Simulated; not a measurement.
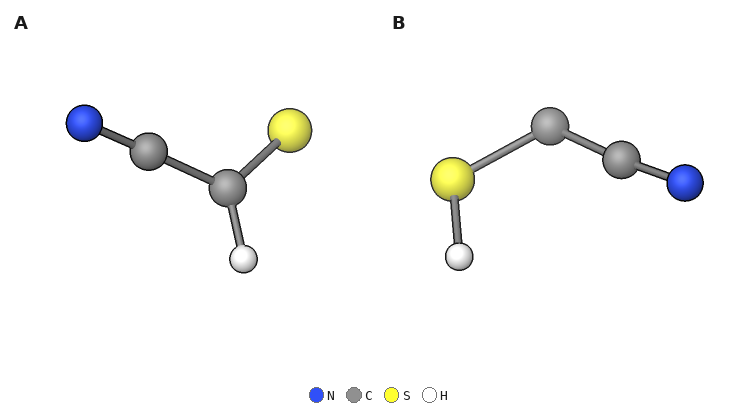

2 stationary structures of one formula. Geometries: PBE0-D4/def2-TZVP. Electronic energies: RHF-CCSD(T) (frozen core)/def2-TZVPP, without zero-point energy. No frequency run is at hand to confirm each as a minimum.

Which structure is the most stable?

Answer. A is lowest (Cs); B lies 170.8 kJ/mol above it (Cs).

Give E(B) − E(A) in kJ/mol at these levels too: PBE-D4/def2-TZVPP; PBE0-D4/def2-TZVPP; RHF-CCSD(T) (frozen core)/def2-TZVPP; ωB97M-V/def2-TZVPP; r2SCAN-D4/def2-TZVPP; B3LYP-D4/def2-TZVPP; PBE0-D4/def2-TZVP.

| level | E(B) − E(A) (kJ/mol) |
| --- | --- |
| PBE-D4/def2-TZVPP | +148.2 |
| PBE0-D4/def2-TZVPP | +155.6 |
| RHF-CCSD(T) (frozen core)/def2-TZVPP | +170.8 |
| ωB97M-V/def2-TZVPP | +158.9 |
| r2SCAN-D4/def2-TZVPP | +148.4 |
| B3LYP-D4/def2-TZVPP | +154.7 |
| PBE0-D4/def2-TZVP | +155.9 |

Time and hardware: 14 timed runs behind this (inputs of 5 atoms) took 1.3 to 20 s of wall time each (median 2.9 s), on 2 threads of Arm Neoverse V1. The hosts were shared, and the program was a development build.
